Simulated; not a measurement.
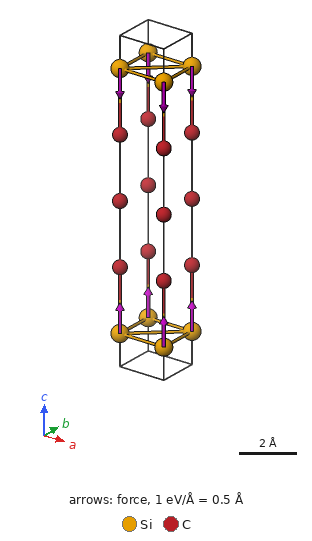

Starting geometry of solid Si2C3 (a generated structure, set up in P6/mmm) (coarse preliminary run) with the computed forces as purple arrows. A ball-and-stick model of the cell of the calculation, seen from a free direction.

The calculation used DFT PBE, scalar-relativistic, plane waves, PAW.

Input file:
```yaml
crystal:
  lattice:
    - [2.56766006, 0.0, 0.0]
    - [-1.28383003, 2.22365884, 0.0]
    - [0.0, 0.0, 12.05591031]
  atoms:
    - { symbol: Si, position: [0.0, 0.0, 0.9] }
    - { symbol: Si, position: [0.0, 0.0, 0.1] }
    - { symbol: C, position: [0.0, 0.0, 0.3] }
    - { symbol: C, position: [0.0, 0.0, 0.5] }
    - { symbol: C, position: [0.0, 0.0, 0.7] }
basis:
  ecutwfc: 420
kpoints:
  mp_grid: { grid: [6, 6, 2] }
hamiltonian:
  xc: pbe
scf:
  occupations: { method: gaussian, width: 0.1 }
  lower_state_search: "off"
output:
  forces: true
  stress: true
  eigenvalues: true
relax:
  adjacent_minimum: "off"
  f_tol: 0.04
  max_steps: 70
  cell: { stress_tol: 0.4 }
```

Run as
```bash
dft run input.yaml --threads 1 --pin off --max-ram 2560MiB --backend cpu --events-out ev --progress --plain --runs-dir out
```

> Is this structure relaxed? If not, where do the atoms go?

It isn't relaxed: the largest force vector, on Si atoms, is 2.29 eV/Å. The final displacements follow the starting forces only in part (cosine between the two patterns 0.65). After 18 accepted moves (21 points after the start) the energy has fallen by 1979 meV per atom. Largest force component: 2.3 eV/Å at the start, 0.00034 eV/Å at the end. Pressure: −19.47 GPa at the start and 0.06 GPa at the end. The line search rejected the trial step at point 9 of the run, counted from 0. At 2 points the geometry stayed and the basis and grid were re-selected for the new cell (energy shift of 5.1 meV per atom at most each time). The largest moves relative to the cell, 0.51 Å, are those of C3 and C5. C5 goes along −c. Largest moves by element: C 0.51 Å, Si 0.49 Å. The volume changes by −11.2 %, with a = b 2.568 → 2.811 Å (+9.5 %), c 12.056 → 8.927 Å (−26.0 %). Some distances before and after: C3–C4 2.411 → 1.276 Å, Si1–C5 2.411 → 1.809 Å, Si1–Si2 2.411 → 2.756 Å, Si1–Si1 2.568 → 2.811 Å. New near contacts form: C3–C4 (2.41 → 1.28 Å), C4–C5 (2.41 → 1.28 Å). The space group stays P6/mmm (No. 191). The run took 44 s on 1 thread of Intel(R) Xeon(R) Processor @ 2.70GHz (shared host), peak memory 0.34 GiB.

Limits of the set-up: the k-point mesh may be coarse for a cell with partly filled bands.
